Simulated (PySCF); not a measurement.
# C3H9BFP: magnetic properties

Wanted: magnetic properties for C3H9BFP (`C=C[C@@H](F)[BH2-][PH3+]`).

Programs: PySCF 2.14.0, with routines of our own; each step states its level. All values are computed. Atoms count from 0.

### Step 1. The system as given

15 atoms, charge 0, multiplicity 1; geometry from: GFN2-xTB.

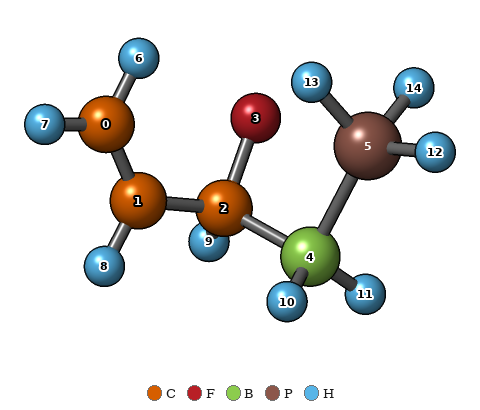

The starting geometry (carbon orange, fluorine red, boron green, phosphorus brown, hydrogen blue).

### Step 2. Magnetic properties: GIAO wB97X-D/pcSseg-1

Job settings and geometry (Å):

```
{"job": {"kind": "mag", "xc": "wB97X-D", "basis": "pcSseg-1", "isotopologues": 2}, "charge": 0, "multiplicity": 1}
C     -2.110537    -0.317682     0.619580
C     -1.533784    -0.019285    -0.531817
C     -0.315616     0.811117    -0.704429
F     -0.022922     1.482923     0.518316
B      1.033366    -0.092524    -1.040678
P      1.692763    -0.307643     0.756135
H     -1.757540     0.089665     1.553214
H     -2.973218    -0.959078     0.674324
H     -1.905993    -0.426352    -1.462243
H     -0.504931     1.610924    -1.426812
H      0.803199    -1.174874    -1.473940
H      1.866433     0.495571    -1.652392
H      2.701444    -1.223889     1.013890
H      0.795111    -0.730043     1.709733
H      2.227812     0.769159     1.425204
```

With the program's defaults for keys left out, this is: GIAO wB97X-D/pcSseg-1 magnetisability, rotational g tensor and spin-rotation constants, non-relativistic, gas phase.

The run is started by

```sh
> OMP_NUM_THREADS=1 python excited_run.py task.json out
```

One launch serves the whole session: the jobs run in the order shown.

Standard output:

```text
coarse grid: 12640 points
cycle   1  E = -585.4951625916  dE =  7.200e-01  |g| = 5.476e-01  |ddm| = 3.250e+00
cycle   2  E = -585.5148400982  dE = -1.968e-02  |g| = 5.710e-01  |ddm| = 8.324e-01
cycle   3  E = -585.5621718187  dE = -4.733e-02  |g| = 7.118e-02  |ddm| = 3.798e-01
cycle   4  E = -585.5632200276  dE = -1.048e-03  |g| = 2.356e-02  |ddm| = 8.404e-02
cycle   5  E = -585.5633680271  dE = -1.480e-04  |g| = 4.558e-03  |ddm| = 3.010e-02
cycle   6  E = -585.5633736602  dE = -5.633e-06  |g| = 2.096e-03  |ddm| = 7.711e-03
final grid: 116712 points
cycle   7  E = -585.6103194218  dE = -1.511e-04  |g| = 7.024e-03  |ddm| = 3.885e-02
cycle   8  E = -585.6103197265  dE = -3.047e-07  |g| = 7.915e-03  |ddm| = 1.167e-02
cycle   9  E = -585.6103289943  dE = -9.268e-06  |g| = 5.746e-04  |ddm| = 4.625e-03
cycle  10  E = -585.6103291051  dE = -1.108e-07  |g| = 2.517e-04  |ddm| = 1.422e-03
cycle  11  E = -585.6103291253  dE = -2.021e-08  |g| = 5.022e-05  |ddm| = 4.248e-04
cycle  12  E = -585.6103291266  dE = -1.297e-09  |g| = 1.870e-05  |ddm| = 1.559e-04
cycle  13  E = -585.6103291267  dE = -1.473e-10  |g| = 7.873e-06  |ddm| = 5.477e-05
converged SCF energy = -585.6103291267

Magnetisability tensor (1e-30 J/T^2)
    -1135.13      101.84       -8.00
      101.84    -1177.28      -24.76
       -8.00      -24.76    -1087.96
isotropic -1133.46   principal values   -1261.37  -1097.30  -1041.70
isotropic susceptibility -68.258 1e-6 cm^3/mol

Inertial axes            a          b          c
rot. const./GHz      4.3258     1.8524     1.7912
chi total           -69.627    -64.376    -70.772
chi diamagnetic    -380.427   -734.408   -770.845
chi paramagnetic    310.800    670.032    700.072
quadrupole/D A        6.416      0.052     -6.468
g nuclear            0.6034     0.5697     0.5848
g electronic        -0.6316    -0.5831    -0.5891
g total             -0.0282    -0.0134    -0.0043

Spin-rotation constants (kHz, H = +C I.J)
atom  isotope        aa         bb         cc
  3    19F        2.147      1.039      0.767
  4    11B        0.508      0.271      0.219
  5    31P        5.204      2.094      2.060
  6     1H       -0.301     -0.098     -0.009
  7     1H       -0.026     -0.122     -0.103
  8     1H       -0.266     -0.106      0.018
  9     1H       -0.341      0.083     -0.153
 10     1H       -0.415     -0.185      0.034
 11     1H       -0.247     -0.009     -0.178
 12     1H       -0.051     -0.179     -0.140
 13     1H       -0.290      0.010     -0.204
 14     1H       -0.380     -0.204      0.033
  0    13C*       1.209      0.477      0.534
  1    13C*       1.475      0.624      0.656
  2    13C*       1.210      0.544      0.378
* in the singly substituted isotopologue

Isotopologues: g along a, b, c
2H    at 6,7,8,9,10,11,    -0.0232    -0.0115    -0.0037
13C   at 0                 -0.0280    -0.0132    -0.0042
```

Wall time 25 s (1 thread of Arm Neoverse V1, shared host); peak memory 0.78 GiB.

In short:

```csv
quantity,value
magnetisability,-1133·10⁻³⁰ J/T²
molar susceptibility,-68.3·10⁻⁶ cm³/mol
"rotational g (a, b, c)","-0.0282, -0.0134, -0.0043"
```

### Step 3. Magnetic properties: GIAO PBE/pcSseg-0

Settings changed since step 2:

```diff
@@ -1,2 +1,2 @@
-{"job": {"kind": "mag", "xc": "wB97X-D", "basis": "pcSseg-1", "isotopologues": 2}, "charge": 0, "multiplicity": 1}
+{"job": {"kind": "mag", "xc": "PBE", "basis": "pcSseg-0"}, "charge": 0, "multiplicity": 1}
 C     -2.110537    -0.317682     0.619580
```

Method: GIAO PBE/pcSseg-0 magnetisability, rotational g tensor and spin-rotation constants, non-relativistic, gas phase.

Standard output:

```text
coarse grid: 12640 points
cycle   1  E = -584.2297782114  dE =  3.784e-01  |g| = 5.718e-01  |ddm| = 3.735e+00
cycle   2  E = -584.1652213820  dE =  6.456e-02  |g| = 8.142e-01  |ddm| = 2.374e+00
cycle   3  E = -584.3138111577  dE = -1.486e-01  |g| = 1.437e-01  |ddm| = 1.350e+00
cycle   4  E = -584.3178834589  dE = -4.072e-03  |g| = 3.931e-02  |ddm| = 2.444e-01
cycle   5  E = -584.3181108583  dE = -2.274e-04  |g| = 2.703e-02  |ddm| = 7.688e-02
cycle   6  E = -584.3183082647  dE = -1.974e-04  |g| = 2.012e-03  |ddm| = 2.905e-02
cycle   7  E = -584.3183094774  dE = -1.213e-06  |g| = 7.879e-04  |ddm| = 6.117e-03
final grid: 116712 points
cycle   8  E = -584.3194576247  dE = -2.046e-05  |g| = 8.623e-03  |ddm| = 3.990e-02
cycle   9  E = -584.3194350960  dE =  2.253e-05  |g| = 1.280e-02  |ddm| = 2.999e-02
cycle  10  E = -584.3194768685  dE = -4.177e-05  |g| = 2.694e-03  |ddm| = 1.909e-02
cycle  11  E = -584.3194781731  dE = -1.305e-06  |g| = 4.767e-04  |ddm| = 3.132e-03
cycle  12  E = -584.3194782280  dE = -5.490e-08  |g| = 1.806e-04  |ddm| = 6.337e-04
cycle  13  E = -584.3194782365  dE = -8.496e-09  |g| = 2.936e-05  |ddm| = 2.956e-04
cycle  14  E = -584.3194782367  dE = -2.483e-10  |g| = 7.345e-06  |ddm| = 5.253e-05
converged SCF energy = -584.3194782367

Magnetisability tensor (1e-30 J/T^2)
    -1192.23      105.99      -14.56
      105.99    -1245.27      -33.58
      -14.56      -33.58    -1150.49
isotropic -1195.99   principal values   -1329.76  -1166.66  -1091.57
isotropic susceptibility -72.024 1e-6 cm^3/mol

Inertial axes            a          b          c
rot. const./GHz      4.3258     1.8524     1.7912
chi total           -73.233    -67.603    -75.237
chi diamagnetic    -381.390   -735.163   -771.699
chi paramagnetic    308.156    667.560    696.461
quadrupole/D A        6.595     -0.121     -6.474
g nuclear            0.6034     0.5697     0.5848
g electronic        -0.6262    -0.5809    -0.5861
g total             -0.0228    -0.0112    -0.0013

Spin-rotation constants (kHz, H = +C I.J)
atom  isotope        aa         bb         cc
  3    19F        2.195      1.056      0.825
  4    11B        0.531      0.282      0.233
  5    31P        4.155      1.725      1.636
  6     1H       -0.356     -0.104     -0.031
  7     1H       -0.075     -0.132     -0.123
  8     1H       -0.318     -0.117     -0.000
  9     1H       -0.381      0.067     -0.169
 10     1H       -0.425     -0.191      0.027
 11     1H       -0.273     -0.021     -0.174
 12     1H       -0.127     -0.210     -0.169
 13     1H       -0.354     -0.021     -0.235
 14     1H       -0.459     -0.229      0.003
  0    13C*       1.163      0.481      0.516
  1    13C*       1.417      0.623      0.628
  2    13C*       1.196      0.543      0.370
* in the singly substituted isotopologue
```

Run time: 10 s. Hardware: 1 thread of Arm Neoverse V1, shared host; peak memory 0.48 GiB.

From this job:

```csv
quantity,value
magnetisability,-1196·10⁻³⁰ J/T²
molar susceptibility,-72.0·10⁻⁶ cm³/mol
"rotational g (a, b, c)","-0.0228, -0.0112, -0.0013"
```

### Step 4. Magnetic properties: GIAO wB97X/pcseg-1

Settings changed since step 3:

```diff
@@ -1,2 +1,2 @@
-{"job": {"kind": "mag", "xc": "PBE", "basis": "pcSseg-0"}, "charge": 0, "multiplicity": 1}
+{"job": {"kind": "mag", "xc": "wB97X", "basis": "pcseg-1"}, "charge": 0, "multiplicity": 1}
 C     -2.110537    -0.317682     0.619580
```

Level: GIAO wB97X/pcseg-1 magnetisability, rotational g tensor and spin-rotation constants, non-relativistic, gas phase.

Standard output:

```text
coarse grid: 12640 points
cycle   1  E = -585.4853248247  dE =  7.935e-01  |g| = 4.934e-01  |ddm| = 3.596e+00
cycle   2  E = -585.5142154724  dE = -2.889e-02  |g| = 4.633e-01  |ddm| = 8.180e-01
cycle   3  E = -585.5484963367  dE = -3.428e-02  |g| = 6.847e-02  |ddm| = 3.573e-01
cycle   4  E = -585.5495897714  dE = -1.093e-03  |g| = 2.100e-02  |ddm| = 9.755e-02
cycle   5  E = -585.5497296740  dE = -1.399e-04  |g| = 3.848e-03  |ddm| = 3.675e-02
cycle   6  E = -585.5497354933  dE = -5.819e-06  |g| = 1.424e-03  |ddm| = 9.792e-03
final grid: 116712 points
cycle   7  E = -585.6001414626  dE = -8.245e-05  |g| = 5.587e-03  |ddm| = 3.059e-02
cycle   8  E = -585.6001437180  dE = -2.255e-06  |g| = 5.459e-03  |ddm| = 9.801e-03
cycle   9  E = -585.6001482892  dE = -4.571e-06  |g| = 5.770e-04  |ddm| = 3.990e-03
cycle  10  E = -585.6001483943  dE = -1.051e-07  |g| = 2.688e-04  |ddm| = 1.223e-03
cycle  11  E = -585.6001484172  dE = -2.287e-08  |g| = 5.525e-05  |ddm| = 4.553e-04
cycle  12  E = -585.6001484187  dE = -1.441e-09  |g| = 2.396e-05  |ddm| = 1.542e-04
cycle  13  E = -585.6001484189  dE = -2.819e-10  |g| = 6.767e-06  |ddm| = 8.647e-05
converged SCF energy = -585.6001484189

Magnetisability tensor (1e-30 J/T^2)
    -1139.84      101.90       -7.37
      101.90    -1180.20      -24.42
       -7.37      -24.42    -1095.72
isotropic -1138.59   principal values   -1265.10  -1103.87  -1046.78
isotropic susceptibility -68.567 1e-6 cm^3/mol

Inertial axes            a          b          c
rot. const./GHz      4.3258     1.8524     1.7912
chi total           -69.904    -64.800    -70.998
chi diamagnetic    -380.836   -734.686   -771.065
chi paramagnetic    310.932    669.886    700.067
quadrupole/D A        6.597      0.012     -6.608
g nuclear            0.6034     0.5697     0.5848
g electronic        -0.6319    -0.5830    -0.5891
g total             -0.0285    -0.0133    -0.0043

Spin-rotation constants (kHz, H = +C I.J)
atom  isotope        aa         bb         cc
  3    19F        1.931      0.946      0.746
  4    11B        0.464      0.253      0.200
  5    31P        5.180      2.087      2.044
  6     1H       -0.303     -0.099     -0.010
  7     1H       -0.029     -0.125     -0.104
  8     1H       -0.271     -0.108      0.017
  9     1H       -0.345      0.080     -0.155
 10     1H       -0.416     -0.186      0.033
 11     1H       -0.249     -0.010     -0.179
 12     1H       -0.055     -0.181     -0.143
 13     1H       -0.301      0.009     -0.206
 14     1H       -0.383     -0.207      0.031
  0    13C*       1.110      0.445      0.495
  1    13C*       1.381      0.586      0.613
  2    13C*       1.125      0.506      0.341
* in the singly substituted isotopologue
```

Wall time 20 s (1 thread of Arm Neoverse V1, shared host); peak memory 0.63 GiB.

From this job:

```csv
quantity,value
magnetisability,-1139·10⁻³⁰ J/T²
molar susceptibility,-68.6·10⁻⁶ cm³/mol
"rotational g (a, b, c)","-0.0285, -0.0133, -0.0043"
```

### Step 5. The levels compared

```csv
level,ξ (10⁻³⁰ J/T²),g(a),g(b),gap (eV),functions,time
GIAO wB97X-D/pcSseg-1,-1133,-0.0282,-0.0134,11.13,154,25 s
GIAO PBE/pcSseg-0,-1196,-0.0228,-0.0112,5.56,76,10 s
GIAO wB97X/pcseg-1,-1139,-0.0285,-0.0133,11.95,133,20 s
```

### Step 6. Results

| quantity | value |
| --- | --- |
| magnetisability (step 2, GIAO wB97X-D/pcSseg-1) | -1133·10⁻³⁰ J/T² |
| molar susceptibility (step 2, GIAO wB97X-D/pcSseg-1) | -68.3·10⁻⁶ cm³/mol |
| rotational g (a, b, c) (step 2, GIAO wB97X-D/pcSseg-1) | -0.0282, -0.0134, -0.0043 |
| magnetisability over the levels | -1196 to -1133·10⁻³⁰ J/T² |

**Reading.** The magnetisability spreads by 5.4 % over 3 levels, from GIAO PBE/pcSseg-0 (10 s) to GIAO wB97X-D/pcSseg-1 (25 s); the runs took 10 s to 25 s. Vibrational averaging and real surroundings are missing from these values.
